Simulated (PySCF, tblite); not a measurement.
# C4H11GaOSi: geometry, infrared bands and NMR shifts

What infrared bands and NMR shifts should C4H11GaOSi (`C=C[C@@](C)([SiH3])[O][GaH2]`) show?

Programs: tblite 0.8.0 and PySCF 2.14.0, with density-fitted response routines of our own. Each step states its level of theory. These are calculated values for one molecule in the gas phase, unless marked as measured. Atoms count from 0, in the outputs and in this text.

### Step 1. The molecule as given

18 atoms, charge 0, multiplicity 1; geometry from: force field or distance geometry start.

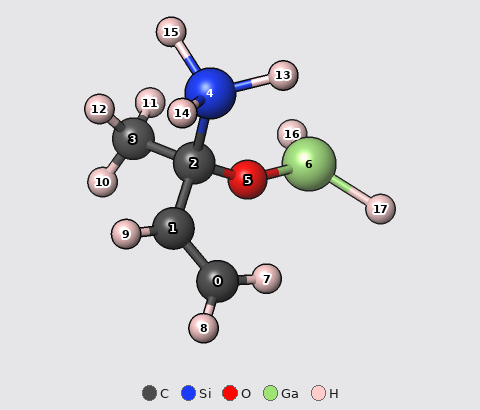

The starting geometry (carbon dark grey, silicon blue, oxygen red, gallium green, hydrogen pink), atoms numbered.

### Step 2. Relaxing the molecule with GFN2-xTB

Job settings and geometry (Å):

```
{"job": {"kind": "relax", "xc": "GFN2-xTB", "basis": "xTB"}, "charge": 0, "multiplicity": 1}
C      1.674300    -1.460900    -0.659300
C      0.333700    -1.356200    -0.666000
C     -0.278000    -0.122200    -0.065500
C     -1.340700     0.400500    -1.039800
Si    -1.183200    -0.532000     1.514800
O      0.723400     0.768900     0.048600
Ga     1.393700     2.225000     0.448000
H      2.315700    -0.688500    -0.257200
H      2.124100    -2.345300    -1.075100
H     -0.243500    -2.164200    -1.064800
H     -1.080600     0.192700    -2.095300
H     -1.576800     1.453700    -0.841500
H     -2.274800    -0.205800    -0.796900
H     -0.504200     0.013300     2.692100
H     -1.378300    -1.976300     1.613100
H     -2.544600     0.045900     1.438500
H      0.866800     3.483100    -0.148000
H      2.964000     2.274600     0.942600
```

Run with:

```console
$ OMP_NUM_THREADS=1 python probes_run.py task.json out
```

One launch serves the whole session: the jobs run in the order shown.

Log:

```text
step      E/eV     max force
  0    -574.85312    2.325
  1    -575.09627    1.737
  2    -575.21511    0.983
  3    -575.28115    0.713
  4    -575.34011    0.772
  5    -575.39871    0.932
  6    -575.43423    0.642
  7    -575.45372    0.321
  8    -575.46799    0.255
  9    -575.47976    0.337
 10    -575.49119    0.366
 11    -575.50223    0.298
 12    -575.51223    0.250
 13    -575.52000    0.249
 14    -575.52687    0.288
 15    -575.53307    0.192
 16    -575.53750    0.136
 17    -575.54137    0.183
 18    -575.54539    0.201
 19    -575.54956    0.182
 20    -575.55375    0.194
 21    -575.55767    0.195
 22    -575.56126    0.155
 23    -575.56464    0.180
 24    -575.56772    0.148
 25    -575.57035    0.118
 26    -575.57253    0.123
 27    -575.57461    0.172
 28    -575.57677    0.168
 29    -575.57888    0.120
 30    -575.58106    0.109
 31    -575.58355    0.125
 32    -575.58644    0.165
 33    -575.58955    0.166
 34    -575.59259    0.136
 35    -575.59547    0.152
 36    -575.59843    0.145
 37    -575.60108    0.170
 38    -575.60255    0.152
 39    -575.60500    0.110
 40    -575.60671    0.098
 41    -575.60849    0.092
 42    -575.61094    0.135
 43    -575.61357    0.127
 44    -575.61551    0.088
 45    -575.61676    0.088
 46    -575.61757    0.117
 47    -575.61915    0.116
 48    -575.62072    0.083
 49    -575.62241    0.056
 50    -575.62309    0.059
 51    -575.62407    0.073
 52    -575.62527    0.089
 53    -575.62730    0.119
 54    -575.62972    0.137
 55    -575.63234    0.118
 56    -575.63460    0.111
 57    -575.63683    0.137
 58    -575.63974    0.159
 59    -575.64384    0.210
 60    -575.64884    0.212
 61    -575.65388    0.205
 62    -575.65820    0.170
 63    -575.66170    0.115
 64    -575.66455    0.117
 65    -575.66608    0.101
 66    -575.66659    0.113
 67    -575.66794    0.081
 68    -575.66922    0.073
 69    -575.67092    0.065
 70    -575.67264    0.073
 71    -575.67384    0.070
 72    -575.67450    0.046
 73    -575.67489    0.043
 74    -575.67523    0.039
 75    -575.67560    0.038
 76    -575.67603    0.048
 77    -575.67648    0.057
 78    -575.67696    0.067
 79    -575.67753    0.055
 80    -575.67822    0.068
 81    -575.67901    0.059
 82    -575.67982    0.067
 83    -575.68055    0.067
 84    -575.68119    0.063
 85    -575.68172    0.065
 86    -575.68218    0.047
 87    -575.68265    0.062
 88    -575.68317    0.069
 89    -575.68365    0.052
 90    -575.68402    0.056
 91    -575.68430    0.047
 92    -575.68460    0.056
 93    -575.68502    0.076
 94    -575.68555    0.073
 95    -575.68605    0.055
 96    -575.68639    0.033
 97    -575.68663    0.032
 98    -575.68686    0.044
 99    -575.68717    0.050
100    -575.68751    0.047
101    -575.68784    0.036
102    -575.68818    0.039
103    -575.68850    0.039
104    -575.68883    0.041
105    -575.68918    0.039
106    -575.68953    0.041
107    -575.68980    0.040
108    -575.68996    0.035
109    -575.69012    0.034
110    -575.69037    0.039
111    -575.69075    0.040
112    -575.69109    0.033
113    -575.69135    0.035
114    -575.69154    0.039
115    -575.69173    0.042
116    -575.69199    0.039
117    -575.69225    0.046
118    -575.69245    0.043
119    -575.69259    0.038
120    -575.69271    0.034
121    -575.69280    0.026
122    -575.69286    0.029
123    -575.69293    0.026
124    -575.69302    0.018
125    -575.69312    0.021
126    -575.69318    0.016
127    -575.69324    0.019
128    -575.69330    0.023
129    -575.69338    0.027
130    -575.69347    0.024
131    -575.69356    0.021
132    -575.69365    0.021
133    -575.69376    0.027
134    -575.69391    0.035
135    -575.69410    0.038
136    -575.69429    0.030
137    -575.69444    0.026
138    -575.69456    0.032
139    -575.69471    0.040
140    -575.69497    0.044
141    -575.69526    0.045
142    -575.69551    0.036
143    -575.69575    0.037
144    -575.69599    0.042
145    -575.69620    0.032
146    -575.69637    0.025
147    -575.69650    0.029
148    -575.69664    0.037
149    -575.69690    0.054
150    -575.69723    0.068
151    -575.69764    0.056
152    -575.69801    0.046
153    -575.69829    0.045
154    -575.69851    0.069
155    -575.69879    0.059
156    -575.69915    0.041
157    -575.69943    0.031
158    -575.69969    0.034
159    -575.69991    0.032
160    -575.70004    0.021
161    -575.70013    0.019
162    -575.70019    0.018
163    -575.70024    0.023
164    -575.70031    0.024
165    -575.70044    0.019
166    -575.70054    0.021
167    -575.70065    0.020
168    -575.70071    0.016
169    -575.70076    0.016
170    -575.70079    0.015
171    -575.70085    0.024
172    -575.70095    0.035
173    -575.70109    0.038
174    -575.70124    0.032
175    -575.70135    0.038
176    -575.70149    0.034
177    -575.70168    0.042
178    -575.70206    0.054
179    -575.70268    0.070
180    -575.70332    0.072
181    -575.70231    0.147
182    -575.70428    0.043
183    -575.70479    0.040
184    -575.70484    0.122
185    -575.70579    0.045
186    -575.70626    0.049
187    -575.70684    0.115
188    -575.70788    0.055
189    -575.70862    0.054
190    -575.70997    0.110
191    -575.71099    0.046
192    -575.71168    0.045
193    -575.71247    0.064
194    -575.71303    0.049
195    -575.71365    0.051
196    -575.71415    0.060
197    -575.71449    0.037
198    -575.71475    0.034
199    -575.71507    0.032
200    -575.71522    0.032
201    -575.71550    0.040
202    -575.71581    0.050
203    -575.71615    0.051
204    -575.71655    0.056
205    -575.71699    0.051
206    -575.71730    0.039
207    -575.71746    0.036
208    -575.71766    0.035
209    -575.71786    0.028
210    -575.71804    0.029
211    -575.71818    0.026
212    -575.71830    0.030
213    -575.71849    0.028
214    -575.71875    0.029
215    -575.71897    0.032
216    -575.71914    0.032
217    -575.71931    0.027
218    -575.71955    0.038
219    -575.71987    0.047
220    -575.72029    0.054
221    -575.72081    0.064
222    -575.72145    0.065
223    -575.72211    0.052
224    -575.72267    0.045
225    -575.72294    0.065
226    -575.72327    0.045
227    -575.72348    0.031
228    -575.72388    0.024
229    -575.72411    0.023
230    -575.72437    0.025
231    -575.72451    0.017
232    -575.72458    0.014
233    -575.72461    0.012
234    -575.72465    0.012
235    -575.72468    0.014
236    -575.72470    0.009
```

Along the way: (not every step is listed)

| step | energy from step 0 (eV) | largest force (eV/Å) |
| --- | --- | --- |
| 0 | 0.0000 | 2.3252 |
| 1 | -0.2432 | 1.7369 |
| 2 | -0.3620 | 0.9829 |
| 3 | -0.4280 | 0.7130 |
| 4 | -0.4870 | 0.7721 |
| 5 | -0.5456 | 0.9323 |
| 6 | -0.5811 | 0.6424 |
| 7 | -0.6006 | 0.3215 |
| 8 | -0.6149 | 0.2554 |
| 30 | -0.7279 | 0.1092 |
| 52 | -0.7722 | 0.0894 |
| 74 | -0.8221 | 0.0386 |
| 96 | -0.8333 | 0.0333 |
| 118 | -0.8393 | 0.0428 |
| 140 | -0.8419 | 0.0439 |
| 162 | -0.8471 | 0.0182 |
| 184 | -0.8517 | 0.1217 |
| 206 | -0.8642 | 0.0392 |
| 228 | -0.8708 | 0.0241 |
| 231 | -0.8714 | 0.0175 |
| 232 | -0.8715 | 0.0141 |
| 233 | -0.8715 | 0.0124 |
| 234 | -0.8715 | 0.0118 |
| 235 | -0.8716 | 0.0136 |
| 236 | -0.8716 | 0.0085 |

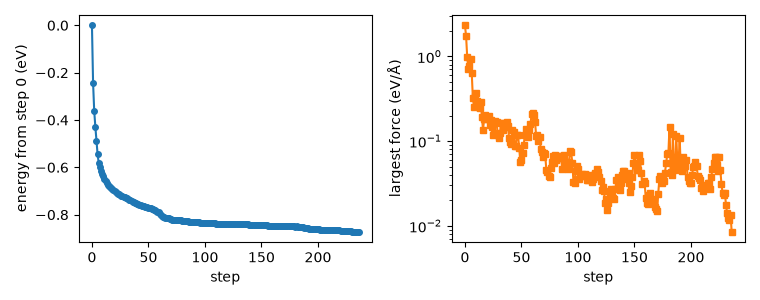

Energy and largest force along the relaxation.

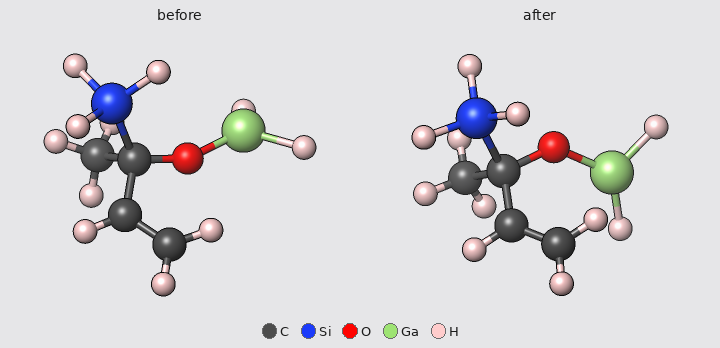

Before and after, at one scale.

Distances of close pairs at the start and the end, largest changes first:

```
   bond  before (Å)  after (Å)  change (Å)
Ga6–H17       1.647      1.560      -0.087
 O5–Ga6       1.652      1.733      +0.081
  C2–O5       1.345      1.418      +0.073
 C2–Si4       1.867      1.924      +0.057
Ga6–H16       1.489      1.543      +0.055
 C3–H12       1.140      1.088      -0.052
  C0–C1       1.345      1.324      -0.021
Si4–H15       1.481      1.461      -0.020
```

The final coordinates are the input of the step that follows.

### Step 3. Infrared spectrum with GFN2-xTB

Job settings and geometry (Å):

```
{"job": {"kind": "ir", "xc": "GFN2-xTB", "basis": "xTB"}, "charge": 0, "multiplicity": 1}
C      1.796163    -1.163311    -0.145821
C      0.506780    -1.121108    -0.443774
C     -0.453428    -0.066939    -0.003304
C     -1.401550     0.276779    -1.151571
Si    -1.384791    -0.650720     1.575334
O      0.196702     1.112033     0.443215
Ga     1.531522     2.045278    -0.147447
H      2.259212    -0.417083     0.496035
H      2.441322    -1.953631    -0.489939
H      0.057804    -1.902680    -1.042068
H     -0.819482     0.666002    -1.993103
H     -2.102393     1.047088    -0.835888
H     -1.958399    -0.600000    -1.474233
H     -0.376306    -0.890703     2.603183
H     -2.120926    -1.881037     1.267605
H     -2.303068     0.422798     1.949015
H      1.885888     3.103362     0.918750
H      2.236190     1.980189    -1.537646
```

Log:

```text
mode    cm-1     km/mol
  1      44.6      1.64
  2      68.3      4.12
  3     100.8      0.07
  4     122.1      1.92
  5     127.4      0.06
  6     142.5      1.36
  7     214.3      0.53
  8     232.4      0.23
  9     293.5      2.85
 10     309.5      0.51
 11     373.5     21.45
 12     417.8     51.48
 13     433.4    163.82
 14     472.4     43.33
 15     514.6     39.77
 16     548.8     24.68
 17     567.5     39.19
 18     607.1     14.85
 19     681.6    479.95
 20     723.4     31.71
 21     756.3    166.47
 22     761.2    159.25
 23     780.0    346.81
 24     851.0     21.01
 25     888.3     15.61
 26     962.7     52.76
 27     984.0     13.90
 28    1004.3     21.04
 29    1091.8     19.92
 30    1124.4     13.03
 31    1179.8     27.47
 32    1277.8      0.53
 33    1390.2      2.70
 34    1392.9      4.94
 35    1475.1      4.98
 36    1492.6      1.66
 37    1636.8    456.67
 38    1673.4     49.13
 39    1729.9    384.10
 40    2238.7    311.97
 41    2281.7    219.63
 42    2295.4    273.87
 43    2940.2     42.03
 44    2964.7     80.79
 45    3023.3     18.50
 46    3025.4     26.78
 47    3058.0     36.86
 48    3113.1     29.33
```

Which atoms move in the most intense modes:

```
cm⁻¹  km/mol                                   atoms
 682   479.9                      H16 49 %, H17 45 %
 756   166.5            H14 59 %, H13 20 %, H15 16 %
 780   346.8  H14 35 %, H15 26 %, H13 25 %, Si4 10 %
1637   456.7                                H17 97 %
1730   384.1                                H16 98 %
2239   312.0                                H14 97 %
2282   219.6                                H15 95 %
2295   273.9                                H13 95 %
```

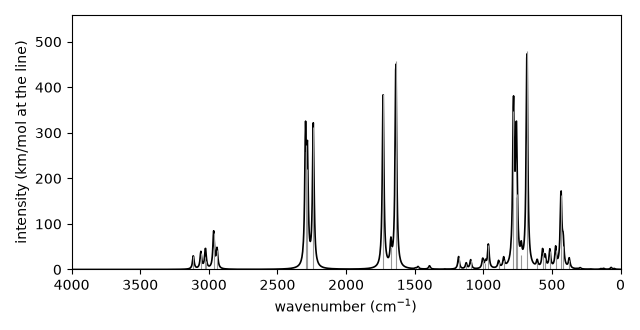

The infrared spectrum from these modes, unscaled. Lines are broadened to a width of 14 cm⁻¹ (Lorentzian).

### Step 4. Shielding tensors: PBE0/pcSseg-1

Settings changed since step 3:

```diff
@@ -1,2 +1,2 @@
-{"job": {"kind": "ir", "xc": "GFN2-xTB", "basis": "xTB"}, "charge": 0, "multiplicity": 1}
+{"job": {"kind": "nmr", "xc": "PBE0", "basis": "pcSseg-1"}, "charge": 0, "multiplicity": 1}
 C      1.796163    -1.163311    -0.145821
```

Method: GIAO PBE0/pcSseg-1 NMR shielding, non-relativistic, gas phase.

Log:

```text
coarse grid: 66920 points
cycle   1  E = -2447.5104859991  dE =  9.720e-02  |g| = 1.207e+00  |ddm| = 3.846e+00
cycle   2  E = -2446.9834302407  dE =  5.271e-01  |g| = 2.032e+00  |ddm| = 2.083e+00
cycle   3  E = -2447.6491648041  dE = -6.657e-01  |g| = 4.367e-01  |ddm| = 1.745e+00
cycle   4  E = -2447.6842930617  dE = -3.513e-02  |g| = 8.971e-02  |ddm| = 3.803e-01
cycle   5  E = -2447.6852424168  dE = -9.494e-04  |g| = 2.262e-02  |ddm| = 7.638e-02
cycle   6  E = -2447.6853166475  dE = -7.423e-05  |g| = 1.157e-02  |ddm| = 2.404e-02
cycle   7  E = -2447.6853497622  dE = -3.311e-05  |g| = 2.499e-03  |ddm| = 1.100e-02
cycle   8  E = -2447.6853509903  dE = -1.228e-06  |g| = 7.585e-04  |ddm| = 2.625e-03
final grid: 140352 points
cycle   9  E = -2447.6853485981  dE = -2.302e-08  |g| = 1.070e-03  |ddm| = 3.627e-03
cycle  10  E = -2447.6853482106  dE =  3.875e-07  |g| = 1.635e-03  |ddm| = 2.329e-03
cycle  11  E = -2447.6853488710  dE = -6.604e-07  |g| = 2.013e-04  |ddm| = 1.492e-03
cycle  12  E = -2447.6853488809  dE = -9.937e-09  |g| = 1.620e-05  |ddm| = 1.678e-04
cycle  13  E = -2447.6853488810  dE = -4.366e-11  |g| = 1.081e-05  |ddm| = 2.298e-05
converged SCF energy = -2447.6853488810

GIAO shielding tensors (ppm)
atom      isotropic    diamagn.    paramagn.     s11        s22        s33       span
  0 C       71.986     256.545    -184.558    -42.156     83.605    174.510    216.666
  1 C       29.391     259.786    -230.395    -97.906     39.844    146.235    244.141
  2 C      110.342     243.186    -132.843     89.067     94.655    147.304     58.237
  3 C      154.752     249.166     -94.414    130.930    149.909    183.417     52.488
  4 Si     402.568     880.460    -477.892    343.594    405.499    458.611    115.017
  5 O      176.084     404.628    -228.543     -7.161    222.745    312.669    319.829
  6 Ga    1305.506    2640.899   -1335.393   1182.379   1309.966   1424.175    241.796
  7 H       26.440      33.589      -7.149     21.951     26.012     31.357      9.406
  8 H       26.210      29.911      -3.702     23.790     25.068     29.770      5.979
  9 H       24.946      33.247      -8.301     22.031     24.502     28.304      6.273
 10 H       30.097      31.346      -1.249     26.732     28.890     34.670      7.938
 11 H       29.974      31.004      -1.031     26.695     27.997     35.229      8.535
 12 H       30.158      30.968      -0.810     26.488     27.604     36.381      9.892
 13 H       28.023      29.800      -1.777     24.514     27.021     32.534      8.020
 14 H       27.727      29.631      -1.904     24.188     25.901     33.091      8.903
 15 H       27.614      29.780      -2.167     24.480     25.840     32.521      8.041
 16 H       26.198      28.876      -2.679     20.435     20.744     37.414     16.978
 17 H       25.447      28.476      -3.029     19.713     20.898     35.728     16.015
```

It took 71 s on 1 thread of Arm Neoverse N1, shared host; peak memory 1 GiB.

The references, computed at this level on geometries of the same kind, shield at (ppm): ¹H TMS 31.72, ¹³C TMS 186.9, ²⁹Si TMS 349.2, ¹⁷O H2O 336.1. Their shielding less the atom's gives the shift. The references are single molecules in the gas phase, so shifts against H2O, NH3, PH3, H3PO4 or CFCl3 are not on the usual liquid scales and can be off by tens of ppm. Atoms listed in one row are averaged.

```csv
atoms,environment,σ (ppm),δ (ppm)
C1,alkene CH,29.4,157.5
C0,terminal =CH2 carbon,72.0,114.9
C2,allylic fully substituted sp3 carbon bonded to O and Si,110.3,76.6
C3,methyl carbon,154.8,32.2
H9,hydrogen on an alkene CH,24.95,6.77
"H16, H17",hydrogen on a Ga bonded to O,25.82,5.89
H8,hydrogen on a terminal =CH2 carbon,26.21,5.51
H7,hydrogen on a terminal =CH2 carbon,26.44,5.28
"H13, H14, H15",hydrogen on a silicon bonded to C,27.79,3.93
"H10, H11, H12",hydrogen on a methyl carbon,30.08,1.64
Si4,"silicon bonded to C, 3 H",402.6,-53.4
O5,"oxygen bonded to C, Ga",176.1,160.0
Ga6,"Ga bonded to O, 2 H",1306,–
```

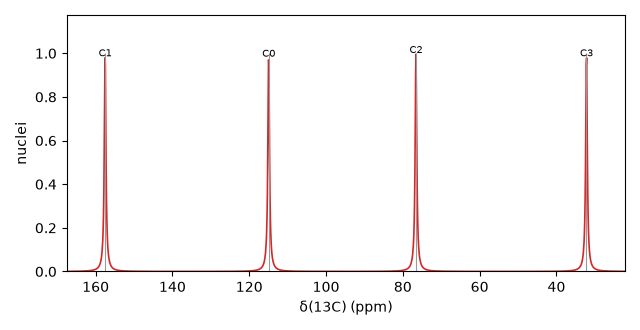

¹³C lines at the computed shifts, without couplings. Lines are broadened to a width of 0.50 ppm (Lorentzian).

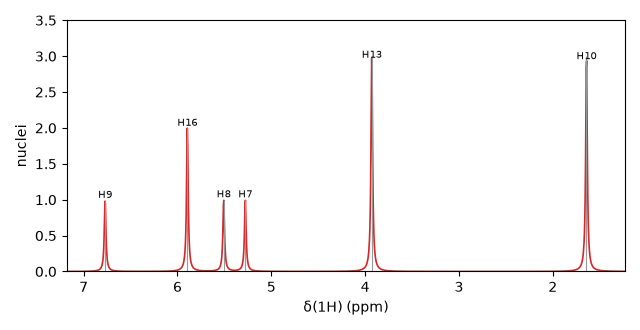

¹H lines at the computed shifts, without couplings. Lines are broadened to a width of 0.02 ppm (Lorentzian).

The run also stored atomic charges by several schemes (e):

```
atoms  Mulliken    IAO  Hirshfeld  ESP fit
   C0     -0.16  -0.32      -0.10    -0.49
   C1     -0.17  -0.14      -0.04    -0.19
   C2     -0.21  -0.01       0.00     0.36
   C3     -0.19  -0.42      -0.13    -0.51
  Si4      0.57   0.62       0.30     0.28
   O5     -0.73  -0.60      -0.26    -0.54
  Ga6      0.62   0.66       0.46     0.81
```

Mulliken charges:

C0 -0.16; C1 -0.17; C2 -0.21; C3 -0.19; Si4 0.57; O5 -0.73; Ga6 0.62; H7 0.13; H8 0.12; H9 0.11; H10 0.13; H11 0.12; H12 0.12; H13 -0.08; H14 -0.10; H15 -0.08; H16 -0.11; H17 -0.08

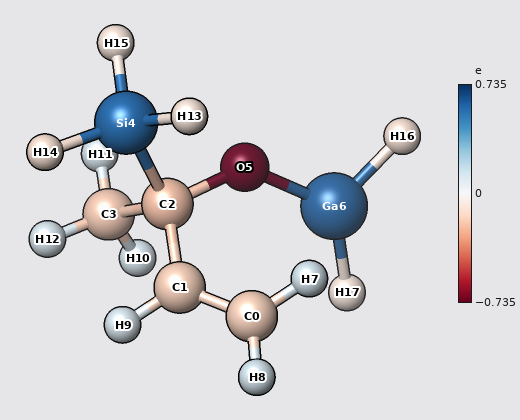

Mulliken charges, as colours on the atoms.

Mayer bond orders: C0–C1 1.96, C1–C2 0.98, C2–C3 1.02, C2–Si4 0.82, C2–O5 0.85, O5–Ga6 0.82.

### Step 5. Outcome

| quantity | value |
| --- | --- |
| strongest single infrared mode (GFN2-xTB) | 682 cm⁻¹, 480 km/mol |
| zero-point energy (GFN2-xTB) | 77.8 kcal/mol |
| ¹³C shifts against TMS (PBE0/pcSseg-1) | 157.5, 114.9, 76.6, 32.2 ppm |
| ¹H shifts against TMS (PBE0/pcSseg-1, means over atoms taken as alike) | 6.77, 5.89, 5.51, 5.28, 3.93, 1.64 ppm |
| ²⁹Si shifts against TMS (PBE0/pcSseg-1) | -53.4 ppm |
| ¹⁷O shifts against H2O (PBE0/pcSseg-1) | 160.0 ppm |
| shieldings of Ga (PBE0/pcSseg-1) | Ga6 1305.5 ppm |

What this shows: The optimisation took 236 steps and gained 0.872 eV; among the close pairs (by a distance rule), Ga6–H17 changed most, from 1.647 to 1.560 Å. No mode is imaginary among the 48: a minimum at this level. The strongest single mode, at 682 cm⁻¹, moves mainly H16 and H17. Unscaled tight-binding wavenumbers are off by several per cent, some by more. Its intensities can rank the bands wrongly. The most deshielded carbon is C1 (alkene CH), at 157.5 ppm: the olefinic region. H9 (hydrogen on an alkene CH) lies farthest downfield among hydrogen, at 6.77 ppm; attached to an sp2 carbon and in the plane of the double bond. At PBE0/pcSseg-1: The largest span, 320 ppm, is at O5, where the paramagnetic term is -229 ppm. Spin-orbit coupling is left out, which matters for shieldings and couplings at and beside the heavy atoms.
